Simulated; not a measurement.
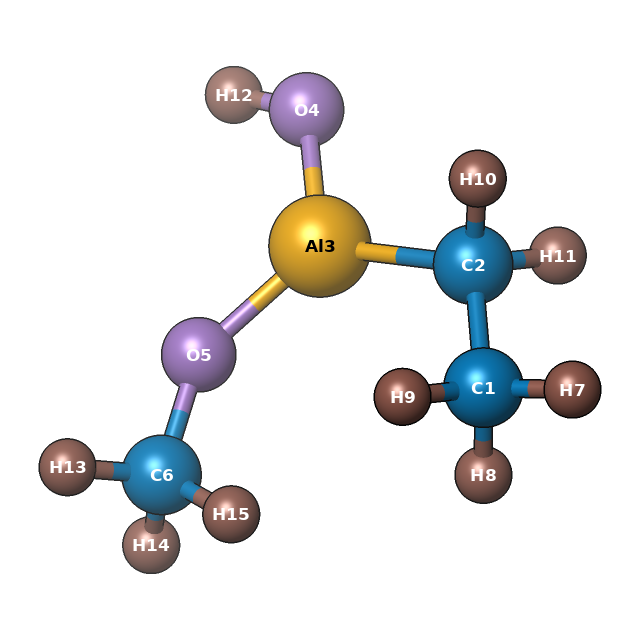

Simulated data, not a measurement (program: the program).

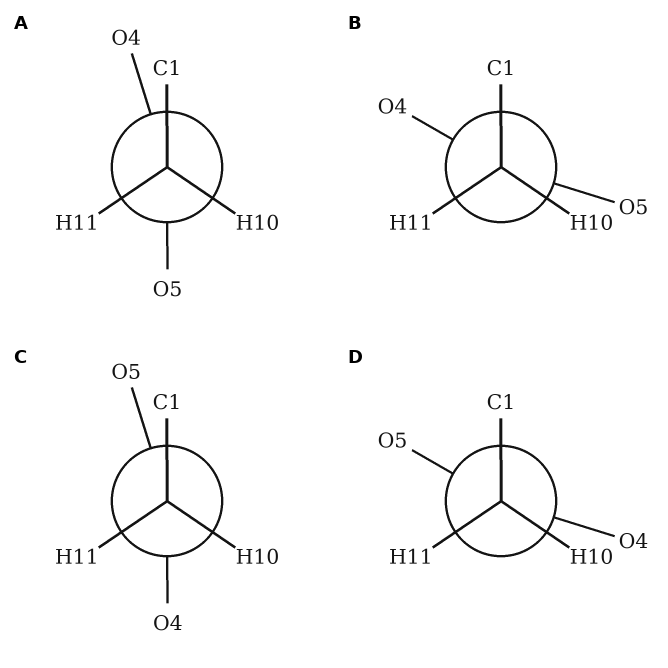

Distant atoms are faded towards the background colour. Bonds that would overlap in a projection are set slightly apart. State: charge +1, doublet. Geometry: the geometry of the neutral molecule.

### Which Newman projection shows the view along C2–Al3, with C2 in front?

C. The torsion angle C1–C2–Al3–O4 is 180°, antiperiplanar (anti).

Run time: the PBE-D4/def2-TZVPP run behind this (15 atoms in its input) took 22 s of wall time on one NVIDIA H100 GPU, with 2 threads of AMD EPYC 7R13. The host and GPU were shared with other jobs. The program was a development build.
